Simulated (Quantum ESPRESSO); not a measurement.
## λ and ρ(T) of W (Im-3m) from pw.x, ph.x and EPW

Wanted: λ, Tc and ρ(T) of W (Im-3m) from Quantum ESPRESSO and EPW.

Method: DFT LDA, scalar-relativistic, plane waves, PseudoDojo 0.4.1 norm-conserving pseudopotentials, in Quantum ESPRESSO 7.5.

## 1. The structure

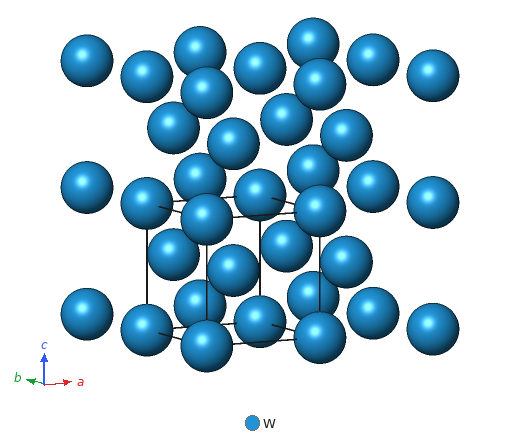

The cell as given, from a free direction (tungsten blue). 2×2×2 cells are drawn. This picture shows the conventional cell, with its axes. Some periodic images of atoms are drawn too.

## 2. Relaxation

The cell is relaxed under the functional used for all that follows.

The input, relax.in:

```
&CONTROL
  calculation   = 'vc-relax'
  prefix        = 'x'
  outdir        = './tmp'
  pseudo_dir    = './pseudo'
  tprnfor       = .true.
  tstress       = .true.
  etot_conv_thr = 1.0d-05
  forc_conv_thr = 4.0d-04
/
&SYSTEM
  ibrav       = 0
  nat         = 1
  ntyp        = 1
  ecutwfc     = 70.0
  occupations = 'smearing'
  smearing    = 'mv'
  degauss     = 0.02
/
&ELECTRONS
  conv_thr = 1.0d-11
/
&IONS
/
&CELL
  press_conv_thr = 0.4
/
ATOMIC_SPECIES
 W     183.8400  W.upf
CELL_PARAMETERS angstrom
    -1.582345000    1.582345000    1.582345000
     1.582345000   -1.582345000    1.582345000
     1.582345000    1.582345000   -1.582345000
ATOMIC_POSITIONS crystal
 W      0.000000000   0.000000000   0.000000000
K_POINTS automatic
 12 12 12 0 0 0
```

Command:

```sh
> OMP_NUM_THREADS=1 mpirun -n 16 pw.x -nk 16 -in relax.in > relax.out
```

Log:

```text
Program PWSCF v.7.5

     This program is part of the open-source Quantum ESPRESSO suite
     for quantum simulation of materials; please cite
         "P. Giannozzi et al., J. Phys.:Condens. Matter 21 395502 (2009);
         "P. Giannozzi et al., J. Phys.:Condens. Matter 29 465901 (2017);
         "P. Giannozzi et al., J. Chem. Phys. 152 154105 (2020);
     in publications or presentations arising from this work. More details at

     Message from routine setup:
     using ibrav=0 with symmetry is DISCOURAGED, use correct ibrav instead

     G-vector sticks info
     --------------------
     sticks:   dense  smooth     PW     G-vecs:    dense   smooth      PW
     Sum         557     557    213                 8391     8391    1961

     Using Slab Decomposition

     bravais-lattice index     =            0
     lattice parameter (alat)  =       5.1792  a.u.
     unit-cell volume          =     106.9449 (a.u.)^3
     number of atoms/cell      =            1
     number of atomic types    =            1
     number of electrons       =        14.00
     number of Kohn-Sham states=           11
     kinetic-energy cutoff     =      70.0000  Ry
     charge density cutoff     =     280.0000  Ry
     scf convergence threshold =      1.0E-11
     mixing beta               =       0.7000
     number of iterations used =            8  plain     mixing
     energy convergence thresh.=      1.0E-05
     force convergence thresh. =      4.0E-04
     press convergence thresh. =      4.0E-01
     Exchange-correlation= SLA  PW   NOGX NOGC
                           (   1   4   0   0   0   0   0)
     nstep                     =           50

     celldm(1)=   5.179176  celldm(2)=   0.000000  celldm(3)=   0.000000
     celldm(4)=   0.000000  celldm(5)=   0.000000  celldm(6)=   0.000000

     crystal axes: (cart. coord. in units of alat)
               a(1) = (  -0.577350   0.577350   0.577350 )
               a(2) = (   0.577350  -0.577350   0.577350 )
               a(3) = (   0.577350   0.577350  -0.577350 )
[...]
number of Kohn-Sham states=           11
     number of k points=    72  Marzari-Vanderbilt smearing, width (Ry)=  0.0200
     estimated scf accuracy    <       0.03607729 Ry
     estimated scf accuracy    <       0.00151149 Ry
     estimated scf accuracy    <       0.00006426 Ry
     estimated scf accuracy    <       0.00000112 Ry
     estimated scf accuracy    <          8.7E-09 Ry
     estimated scf accuracy    <          5.4E-10 Ry
     estimated scf accuracy    <          3.7E-11 Ry
     estimated scf accuracy    <       0.00000112 Ry
     estimated scf accuracy    <          8.6E-09 Ry
     estimated scf accuracy    <          2.3E-10 Ry
     estimated scf accuracy    <          1.5E-11 Ry
     estimated scf accuracy    <          3.6E-13 Ry
     the Fermi energy is    22.9923 ev
!    total energy              =    -151.84968568 Ry
     estimated scf accuracy    <          1.7E-14 Ry
     convergence has been achieved in   9 iterations
          total   stress  (Ry/bohr**3)                   (kbar)     P=        0.01
   JOB DONE.
```

Run time: 5.1 s. Hardware: 16 MPI ranks of Arm Neoverse V2, shared host.

This step gave:

```
free energy     : -2066.0202 eV
pressure        : 0.001 GPa
volume per atom : 15.35 Å³/atom
```

The volume ends at 15.35 Å³ an atom, -3.2 % from the start.

## 3. Ground state

Linear response needs a tightly converged ground state.

The input, scf.in:

```
&CONTROL
  calculation = 'scf'
  prefix      = 'x'
  outdir      = './tmp'
  pseudo_dir  = './pseudo'
  tprnfor     = .true.
  tstress     = .true.
/
&SYSTEM
  ibrav       = 0
  nat         = 1
  ntyp        = 1
  ecutwfc     = 70.0
  occupations = 'smearing'
  smearing    = 'mv'
  degauss     = 0.02
/
&ELECTRONS
  conv_thr = 1.0d-12
/
ATOMIC_SPECIES
 W     183.8400  W.upf
CELL_PARAMETERS angstrom
    -1.565488100    1.565488100    1.565488100
     1.565488100   -1.565488100    1.565488100
     1.565488100    1.565488100   -1.565488100
ATOMIC_POSITIONS crystal
 W      0.000000000   0.000000000   0.000000000
K_POINTS automatic
 12 12 12 0 0 0
```

Command:

```sh
> OMP_NUM_THREADS=1 mpirun -n 16 pw.x -nk 16 -in scf.in > scf.out
```

Log:

```text
[banner, memory and clock lines left out]
[...]
number of Kohn-Sham states=           11
     number of k points=    72  Marzari-Vanderbilt smearing, width (Ry)=  0.0200
     estimated scf accuracy    <       0.03351441 Ry
     estimated scf accuracy    <       0.00132344 Ry
     estimated scf accuracy    <       0.00005912 Ry
     estimated scf accuracy    <       0.00000110 Ry
     estimated scf accuracy    <       0.00000001 Ry
     estimated scf accuracy    <          4.6E-10 Ry
     estimated scf accuracy    <          4.2E-11 Ry
     estimated scf accuracy    <          7.5E-12 Ry
     the Fermi energy is    22.9923 ev
!    total energy              =    -151.84968568 Ry
     estimated scf accuracy    <          6.7E-13 Ry
     convergence has been achieved in   9 iterations
          total   stress  (Ry/bohr**3)                   (kbar)     P=        0.01
```

The job ended after 1.8 s (16 MPI ranks; 26 s of CPU time).

Numbers from this step:

```
Fermi energy : 22.99 eV
```

The Fermi level lies at 22.99 eV and the pressure is 0.001 GPa.

## 4. Phonons on the coarse mesh

ph.x gives the dynamical matrices and the changes of the potential on a coarse q mesh, which EPW interpolates.

The input, ph.in:

```
phonons
&INPUTPH
  prefix       = 'x'
  outdir       = './tmp'
  tr2_ph       = 1.0d-14
  fildyn       = 'x.dyn'
  fildvscf     = 'dvscf'
  ldisp        = .true.
  nq1          = 6
  nq2          = 6
  nq3          = 6
  alpha_mix(1) = 0.5
  amass(1)     = 183.84
/
```

Command:

```sh
> OMP_NUM_THREADS=1 mpirun -n 16 ph.x -nk 16 -in ph.in > ph.out
```

Log:

```text
[banner, memory and clock lines left out]
Program PHONON v.7.5

     ./tmp/x.save/

     IMPORTANT: XC functional enforced from input :
     Exchange-correlation= PW
                           (   1   4   0   0   0   0   0)
     Any further DFT definition will be discarded
     Please, verify this is what you really want

     G-vector sticks info

     Reading collected, re-writing distributed wavefunctions in ./tmp/

     Dynamical matrices for ( 6, 6, 6)  uniform grid of q-points
     (  16 q-points):
       N         xq(1)         xq(2)         xq(3)
       1   0.000000000   0.000000000   0.000000000
       2   0.144337567   0.144337567   0.000000000
       3   0.288675135   0.288675135   0.000000000
       4  -0.433012702  -0.433012702   0.000000000
       5   0.288675135   0.144337567   0.144337567
       6   0.433012702   0.288675135   0.144337567
       7   0.577350269   0.288675135   0.288675135
       8   0.288675135   0.288675135   0.288675135
       9   0.433012702   0.433012702   0.288675135
      10   0.000000000   0.000000000   0.288675135
      11  -0.000000000  -0.144337567   0.433012702
      12  -0.866025404  -0.288675135  -0.288675135
      13  -0.721687836  -0.144337567  -0.288675135
      14  -0.000000000  -0.000000000   0.577350269
      15  -0.866025404  -0.144337567  -0.144337567
      16  -0.866025404  -0.866025404  -0.866025404

     Number and degeneracy of irreps per q-point
       N         xq(1)         xq(2)         xq(3)   N irreps
       1   0.000000000   0.000000000   0.000000000       1
        3
       2   0.144337567   0.144337567   0.000000000       3
     No degeneracy
       3   0.288675135   0.288675135   0.000000000       3
     No degeneracy
       4  -0.433012702  -0.433012702   0.000000000       3
     No degeneracy
       5   0.288675135   0.144337567   0.144337567       3
     No degeneracy
       6   0.433012702   0.288675135   0.144337567       3
     No degeneracy
       7   0.577350269   0.288675135   0.288675135       2
        1   2
       8   0.288675135   0.288675135   0.288675135       2
        1   2
       9   0.433012702   0.433012702   0.288675135       3
     No degeneracy
      10   0.000000000   0.000000000   0.288675135       2
        1   2
      11  -0.000000000  -0.144337567   0.433012702       3
     No degeneracy
      12  -0.866025404  -0.288675135  -0.288675135       3
     No degeneracy
      13  -0.721687836  -0.144337567  -0.288675135       3
     No degeneracy
      14  -0.000000000  -0.000000000   0.577350269       2
        1   2
      15  -0.866025404  -0.144337567  -0.144337567       3
     No degeneracy
      16  -0.866025404  -0.866025404  -0.866025404       1
        3

     Saving dvscf to file. Distribute only q points, not irreducible representations.

     Calculation of q =    0.0000000   0.0000000   0.0000000

     phonons

     bravais-lattice index     =            0
     lattice parameter (alat)  =       5.1240  a.u.
     unit-cell volume          =     103.5633 (a.u.)^3
     number of atoms/cell      =            1
     number of atomic types    =            1
     kinetic-energy cut-off    =      70.0000  Ry
     charge density cut-off    =     280.0000  Ry
     convergence threshold     =      1.0E-14
     beta                      =       0.5000
     number of iterations used =            4
     Exchange-correlation= PW
                           (   1   4   0   0   0   0   0)

     celldm(1)=    5.12400  celldm(2)=    0.00000  celldm(3)=    0.00000
     celldm(4)=    0.00000  celldm(5)=    0.00000  celldm(6)=    0.00000

     crystal axes: (cart. coord. in units of alat)
               a(1) = ( -0.5774  0.5774  0.5774 )
               a(2) = (  0.5774 -0.5774  0.5774 )
               a(3) = (  0.5774  0.5774 -0.5774 )

     reciprocal axes: (cart. coord. in units 2 pi/alat)
               b(1) = (  0.0000  0.8660  0.8660 )
               b(2) = (  0.8660  0.0000  0.8660 )
               b(3) = (  0.8660  0.8660  0.0000 )

     Atoms inside the unit cell:

     Cartesian axes

     site n.  atom      mass           positions (alat units)
        1  W     183.8400   tau(    1) = (    0.00000    0.00000    0.00000  )

     Computing dynamical matrix for
                    q = (   0.0000000   0.0000000   0.0000000 )

     49 Sym.Ops. (with q -> -q+G )

     G cutoff =  186.2159  (   8247 G-vectors)     FFT grid: ( 27, 27, 27)

     number of k points=    72  Marzari-Vanderbilt smearing, width (Ry)=  0.0200

     PseudoPot. # 1 for W  read from file:
     ./pseudo/W.upf
     Pseudo is Norm-conserving + core correction, Zval = 14.0
     Using radial grid of 1380 points,  8 beta functions with:
                l(1) =   0
                l(2) =   0
                l(3) =   1
                l(4) =   1
                l(5) =   2
                l(6) =   2
                l(7) =   3
                l(8) =   3

     Mode symmetry, O_h (m-3m)  point group:

     Atomic displacements:
     There are    1 irreducible representations

     Representation     1      3 modes -  To be done

     Alpha used in Ewald sum =   2.8000

     Representation #   1 modes #   1   2   3

     Self-consistent Calculation

     Pert. #  1: Fermi energy shift (Ry) =     0.0000E+00    -3.1347E-38
     Pert. #  2: Fermi energy shift (Ry) =     8.6165E-27     6.2693E-38
     Pert. #  3: Fermi energy shift (Ry) =    -5.6747E-26     3.7224E-38

      thresh= 1.000E-02 alpha_mix =  0.500 |ddv_scf|^2 =  5.114E-06

     Pert. #  1: Fermi energy shift (Ry) =    -5.1699E-26     0.0000E+00
     Pert. #  2: Fermi energy shift (Ry) =     1.6371E-25    -1.9592E-39
     Pert. #  3: Fermi energy shift (Ry) =     9.2762E-26     3.0000E-39

      thresh= 2.261E-04 alpha_mix =  0.500 |ddv_scf|^2 =  1.924E-07

     Pert. #  1: Fermi energy shift (Ry) =     8.6165E-27     2.6938E-39
     Pert. #  2: Fermi energy shift (Ry) =     4.3082E-26    -3.6734E-39
     Pert. #  3: Fermi energy shift (Ry) =    -4.2409E-27     1.2857E-39

      thresh= 4.386E-05 alpha_mix =  0.500 |ddv_scf|^2 =  3.916E-09

     Pert. #  1: Fermi energy shift (Ry) =     1.7233E-26     2.2959E-41
     Pert. #  2: Fermi energy shift (Ry) =    -1.7233E-26     1.5306E-41
     Pert. #  3: Fermi energy shift (Ry) =    -2.2887E-27     1.7937E-41

      thresh= 6.257E-06 alpha_mix =  0.500 |ddv_scf|^2 =  1.109E-11

     Pert. #  1: Fermi energy shift (Ry) =     3.0158E-26    -4.7831E-43
     Pert. #  2: Fermi energy shift (Ry) =    -4.3082E-27    -9.5662E-43
     Pert. #  3: Fermi energy shift (Ry) =     2.1070E-26     4.7831E-43

      thresh= 3.330E-07 alpha_mix =  0.500 |ddv_scf|^2 =  5.394E-13

     Pert. #  1: Fermi energy shift (Ry) =    -3.4466E-26     6.2180E-42
[...]
thresh= 5.979E-06 alpha_mix =  0.500 |ddv_scf|^2 =  5.486E-11

      thresh= 7.407E-07 alpha_mix =  0.500 |ddv_scf|^2 =  4.220E-12

      thresh= 2.054E-07 alpha_mix =  0.500 |ddv_scf|^2 =  1.209E-13

      thresh= 3.477E-08 alpha_mix =  0.500 |ddv_scf|^2 =  2.830E-13

      thresh= 5.320E-08 alpha_mix =  0.500 |ddv_scf|^2 =  7.406E-15

     End of self-consistent calculation

     Convergence has been achieved

     Representation #   2 mode #   2

     Self-consistent Calculation

[...]
End of self-consistent calculation

     Convergence has been achieved

     Representation #   3 mode #   3

     Self-consistent Calculation

[...]
thresh= 1.306E-07 alpha_mix =  0.500 |ddv_scf|^2 =  1.188E-14

      thresh= 1.090E-08 alpha_mix =  0.500 |ddv_scf|^2 =  4.029E-16

     End of self-consistent calculation

     Convergence has been achieved

     Number of q in the star =   12
     List of q in the star:
[...]
6   0.144337567   0.144337567   0.866025404
          7  -0.144337567  -0.144337567   0.866025404
          8   0.144337567  -0.144337567  -0.866025404
          9   0.866025404   0.144337567   0.144337567
         10  -0.866025404  -0.144337567   0.144337567
         11  -0.144337567  -0.866025404   0.144337567
         12   0.144337567  -0.866025404   0.144337567

     Diagonalizing the dynamical matrix

     q = (   -0.866025404  -0.144337567  -0.144337567 )

 **************************************************************************
     freq (    1) =       4.929077 [THz] =     164.416307 [cm-1]
     freq (    2) =       5.732416 [THz] =     191.212804 [cm-1]
     freq (    3) =       5.811686 [THz] =     193.856995 [cm-1]
 **************************************************************************

     Mode symmetry, C_2v (mm2)  point group:

     freq (   1-   1) =        164.4  [cm-1]   --> B_1  D_3  S_3
     freq (   2-   2) =        191.2  [cm-1]   --> A_1  D_1  S_1
     freq (   3-   3) =        193.9  [cm-1]   --> B_2  D_4  S_4

     Calculation of q =   -0.8660254  -0.8660254  -0.8660254

     G-vector sticks info

     Title:
     phonons

     bravais-lattice index     =            0
     lattice parameter (alat)  =       5.1240  a.u.
     unit-cell volume          =     103.5633 (a.u.)^3
     number of atoms/cell      =            1
     number of atomic types    =            1
     number of electrons       =        14.00
     number of Kohn-Sham states=           11
     kinetic-energy cutoff     =      70.0000  Ry
     charge density cutoff     =     280.0000  Ry
     Exchange-correlation= PW
                           (   1   4   0   0   0   0   0)

     celldm(1)=   5.124002  celldm(2)=   0.000000  celldm(3)=   0.000000
     celldm(4)=   0.000000  celldm(5)=   0.000000  celldm(6)=   0.000000

     crystal axes: (cart. coord. in units of alat)
               a(1) = (  -0.577350   0.577350   0.577350 )
               a(2) = (   0.577350  -0.577350   0.577350 )
               a(3) = (   0.577350   0.577350  -0.577350 )

     reciprocal axes: (cart. coord. in units 2 pi/alat)
               b(1) = (  0.000000  0.866025  0.866025 )
               b(2) = (  0.866025  0.000000  0.866025 )
               b(3) = (  0.866025  0.866025  0.000000 )

     PseudoPot. # 1 for W  read from file:
     ./pseudo/W.upf
     Pseudo is Norm-conserving + core correction, Zval = 14.0
     Using radial grid of 1380 points,  8 beta functions with:
[...]
atomic species   valence    mass     pseudopotential
     W                14.00   183.84000     W ( 1.00)

     48 Sym. Ops., with inversion, found

   Cartesian axes

     site n.     atom                  positions (alat units)
         1        W      tau(   1) = (   0.0000000   0.0000000   0.0000000  )

     number of k points=   144  Marzari-Vanderbilt smearing, width (Ry)=  0.0200

     Number of k-points >= 100: set verbosity='high' to print them.

     Dense  grid:     8247 G-vectors     FFT dimensions: (  27,  27,  27)

     The potential is recalculated from file :
     ./tmp/_ph0/x.q_16/x.save/charge-density

     Starting wfcs are   10 atomic +    1 random wfcs

     Band Structure Calculation
     Davidson diagonalization with overlap

     ethr =  7.14E-11,  avg # of iterations = 14.3

     End of band structure calculation

     Number of k-points >= 100: set verbosity='high' to print the bands.

     the Fermi energy is    22.9923 ev

     Writing config to output data dir ./tmp/_ph0/x.q_16/x.save/ :
     XML data file

     phonons

     bravais-lattice index     =            0
     lattice parameter (alat)  =       5.1240  a.u.
     unit-cell volume          =     103.5633 (a.u.)^3
     number of atoms/cell      =            1
     number of atomic types    =            1
     kinetic-energy cut-off    =      70.0000  Ry
     charge density cut-off    =     280.0000  Ry
     convergence threshold     =      1.0E-14
     beta                      =       0.5000
     number of iterations used =            4
     Exchange-correlation= PW
                           (   1   4   0   0   0   0   0)

     celldm(1)=    5.12400  celldm(2)=    0.00000  celldm(3)=    0.00000
     celldm(4)=    0.00000  celldm(5)=    0.00000  celldm(6)=    0.00000

     crystal axes: (cart. coord. in units of alat)
               a(1) = ( -0.5774  0.5774  0.5774 )
               a(2) = (  0.5774 -0.5774  0.5774 )
               a(3) = (  0.5774  0.5774 -0.5774 )

     reciprocal axes: (cart. coord. in units 2 pi/alat)
               b(1) = (  0.0000  0.8660  0.8660 )
               b(2) = (  0.8660  0.0000  0.8660 )
               b(3) = (  0.8660  0.8660  0.0000 )

     Atoms inside the unit cell:

     Cartesian axes

     site n.  atom      mass           positions (alat units)
        1  W     183.8400   tau(    1) = (    0.00000    0.00000    0.00000  )

     Computing dynamical matrix for
                    q = (  -0.8660254  -0.8660254  -0.8660254 )

     49 Sym.Ops. (with q -> -q+G )

     G cutoff =  186.2159  (   8247 G-vectors)     FFT grid: ( 27, 27, 27)

     number of k points=   144  Marzari-Vanderbilt smearing, width (Ry)=  0.0200

     PseudoPot. # 1 for W  read from file:
     ./pseudo/W.upf
     Pseudo is Norm-conserving + core correction, Zval = 14.0
     Using radial grid of 1380 points,  8 beta functions with:
                l(1) =   0
                l(2) =   0
                l(3) =   1
                l(4) =   1
                l(5) =   2
                l(6) =   2
                l(7) =   3
                l(8) =   3

     Mode symmetry, O_h (m-3m)  point group:

     Atomic displacements:
     There are    1 irreducible representations

     Representation     1      3 modes -  To be done

     Message from routine init_vloc:
     Interpolation table for Vloc re-allocated

     Alpha used in Ewald sum =   2.8000

     Representation #   1 modes #   1   2   3

     Self-consistent Calculation

      thresh= 1.000E-02 alpha_mix =  0.500 |ddv_scf|^2 =  3.792E-05

      thresh= 6.158E-04 alpha_mix =  0.500 |ddv_scf|^2 =  8.670E-07

      thresh= 9.311E-05 alpha_mix =  0.500 |ddv_scf|^2 =  7.332E-09

      thresh= 8.562E-06 alpha_mix =  0.500 |ddv_scf|^2 =  7.469E-12

      thresh= 2.733E-07 alpha_mix =  0.500 |ddv_scf|^2 =  1.265E-12

      thresh= 1.125E-07 alpha_mix =  0.500 |ddv_scf|^2 =  5.783E-15

     End of self-consistent calculation

     Convergence has been achieved

     Number of q in the star =    1
     List of q in the star:
          1  -0.866025404  -0.866025404  -0.866025404

     Diagonalizing the dynamical matrix

     q = (   -0.866025404  -0.866025404  -0.866025404 )

 **************************************************************************
     freq (    1) =       5.481267 [THz] =     182.835372 [cm-1]
     freq (    2) =       5.481267 [THz] =     182.835372 [cm-1]
     freq (    3) =       5.481267 [THz] =     182.835372 [cm-1]
 **************************************************************************

     Mode symmetry, O_h (m-3m)  point group:

     freq (   1-   3) =        182.8  [cm-1]   --> T_1u G_15  G_4-
```

Wall time 13 min (16 MPI ranks).

This step gave:

```
lowest frequency off the zone centre                                            : 67.47 cm⁻¹
largest magnitude of the acoustic modes at the zone centre, before the sum rule : 2.204 cm⁻¹
```

(Part 1 of 3 ends here.)

[The logs of pw.x and epw.x are selected lines.]

[Logs are printed without paths, hosts, clocks, repeated set-up lines and the standing remarks that a program may print on its own settings, such as how far it seeks lower states.]

[Hosts, paths, dates, database ids (printed as entryN), source tags and the programs' standing remarks are cut or masked in the printed files.]
